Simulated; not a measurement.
## Mg3SiO (built on the sites of a database entry of Ca3SnO), mode at q = (-0.5, -0.5, -0.5) of 52.4i cm⁻¹, pattern of space group no. 167: energy from the parent against largest atomic shift, fitted and tested on a withheld row

System: Mg3SiO (built on the sites of a database entry of Ca3SnO), mode at q = (-0.5, -0.5, -0.5) of 52.4i cm⁻¹, pattern of space group no. 167, 6 Mg, 2 Si and 2 O in the cell. Cell as run: a = 5.970, b = 5.970, c = 5.970 Å, angles 90.0, 60.0, 60.0°, 10 atoms. From the study “What Mg3SiO (built on the sites of a database entry of Ca3SnO) distorts into”.

Method: DFT PBE, scalar-relativistic, plane waves, norm-conserving pseudopotentials. Settings shared by all rows: cutoff 1240 eV, 8×8×8 k-mesh, Methfessel-Paxton occupations, smearing width 0.2 eV. How so shallow a well moves with the k mesh was not tested. Of the 4 patterns followed to their end from this parent, this one ends 1.27 meV/atom above the lowest, P4/mbm. Another end point lies within 1 meV/atom; how such a difference moves with mesh and cutoff was not tested. Each path keeps the symmetry of its pattern, so a lower phase may lie along a pattern not tried. The starting cell was built on a prototype and not taken from a measurement, so the phase need not exist.

Results; the value marked ? is withheld:

| largest atomic shift (Å) | energy from the parent (meV/atom) |
| --- | --- |
| 0 | 0.000 |
| 0.04 | -0.113 |
| 0.08 | -0.416 |
| 0.14 | ? |
| 0.22 | -0.674 |
| 0.32 | 5.294 |

**Question.** Fit the rows given and predict the energy from the parent at largest atomic shift = 0.14 Å.

**Law.** Measured from the parent, where it is zero, the energy is expanded in even powers of the amplitude, as for a mode whose two signs are alike. In symbols, E = c2 u² + c4 u⁴ + c6 u⁶, with energy from the parent in meV/atom.

**Fit.** Least squares on 4 rows gives c2 = -72.7676, c4 = 1215.96 and c6 = -4.5505.

| largest atomic shift (Å) | computed | fit | computed − fit |
| --- | --- | --- | --- |
| 0.04 | -0.113 | -0.1133 | 0.0003 |
| 0.08 | -0.416 | -0.4159 | -0.0001 |
| 0.22 | -0.674 | -0.6740 | 0.0000 |
| 0.32 | 5.294 | 5.2940 | 0.0000 |

The quadratic term is negative, so the parent is unstable along this mode; the fit's minimum lies at u = 0.173 Å, 1.09 meV/atom down.

**Prediction.** At largest atomic shift = 0.14 Å the law predicts -0.9592 meV/atom. The computed value is -0.959 meV/atom, within one unit of its last digit of the prediction. The row lies between fitted rows, so this is an interpolation.

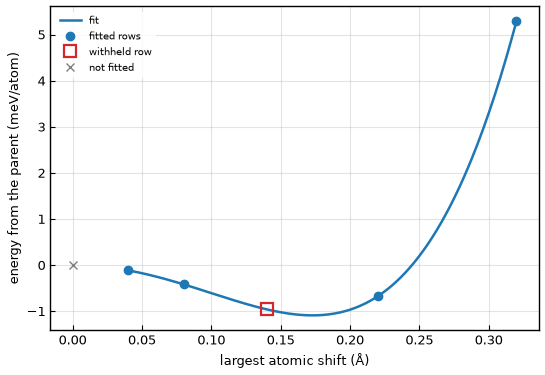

The rows, the fitted law and the withheld row.

Measured cost of this study's runs, whether or not they are used above (PBE, Mg3SiO, cutoff 1240 eV), all on 8 threads of AMD EPYC 9R14 (Zen 4), shared host:

| run | atoms | k-mesh | q-mesh | runs | wall time |
| --- | --- | --- | --- | --- | --- |
| SCF | 5 | 4×4×4 | – | 1 | 0.52 s |
| cell relaxation | 5 | 6×6×6 | – | 1 | 3.5 s |
| cell relaxation | 5 | 8×8×8 | – | 3 | 3.6 to 3.8 s each |
| DFPT phonons | 5 | 8×8×8 | – | 1 | 32 s |
| DFPT phonons | 5 | 8×8×8 | 4×4×4 | 1 | 12 min |
| SCF | 10 | 8×6×6 | – | 8 | 5.8 to 8.1 s each |
| cell relaxation | 10 | 8×6×6 | – | 1 | 30 s |
| SCF | 10 | 8×8×8 | – | 13 | 3.7 to 8.2 s each |
| cell relaxation | 10 | 8×8×8 | – | 1 | 45 s |

[Hosts, paths, dates, database ids (printed as entryN), source tags and the programs' standing remarks are cut or masked in the printed files.]
